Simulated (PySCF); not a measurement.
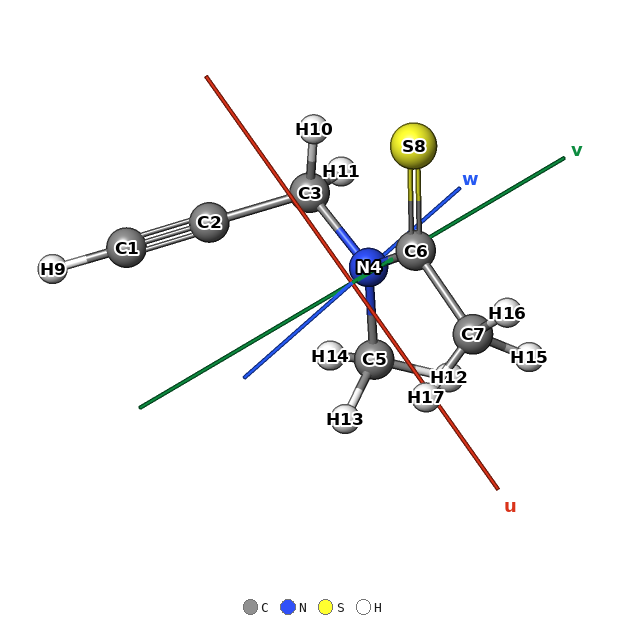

The lines u, v and w are the principal axes of the static dipole polarisability. The geometry was computed by an optimisation with PBE0-D3(BJ)/def2-SVP. No frequency run is at hand to confirm it as a minimum. Level of theory: ωB97X-D/def2-SVPD (PySCF 2.14.0).

> Along which axis is the molecule most polarisable, and along which least?

Most along v, least along w.

> Give the three principal values.

u 101.9, v 131.2, w 78.9 bohr³; mean 104.0, anisotropy 45.4 bohr³.

The TDDFT wB97X-D/def2-SVPD run behind this (17 atoms in its input) took 82 s of wall time on one thread (processor not recorded).
